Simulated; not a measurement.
# States layer by layer in Y/Mo(100)

The density of states of Y/Mo(100), projected onto the atoms of each layer (PBE, 6 × 6 k-points in the plane). Symbols along the top name the layers, the dashed line is the Fermi level. The brightest or darkest 1 % of values share one colour.

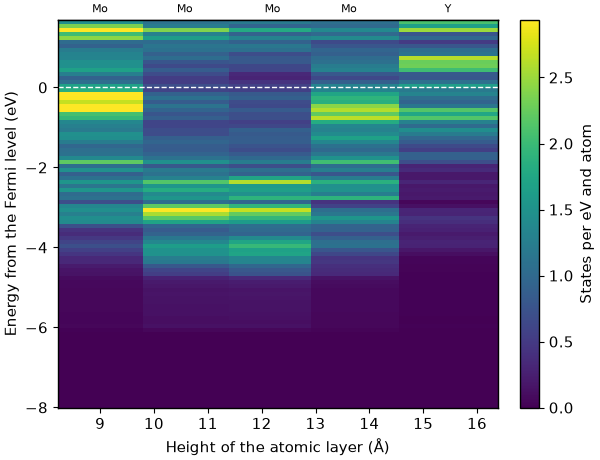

Within 1 eV of the Fermi level the Mo layer at 9.0 Å has the most states, 1.87 per eV and atom, and the Mo layer at 12.2 Å the fewest, 0.66. There is one Y atom to 39.7 Å² of surface. Y sits on the upper face alone, in hollows; whether it would rather sit elsewhere isn't told here. The lower face is bare. Only some of the empty bands were computed, so the map stops below the last of them and may lack states near its top.

The run (relaxation of atoms and DOS, PBE, YMo16, 17 atoms, k-mesh 6×6×1, cutoff 420 eV) took 5.1 min on 4 threads of Arm Neoverse V2, shared host.
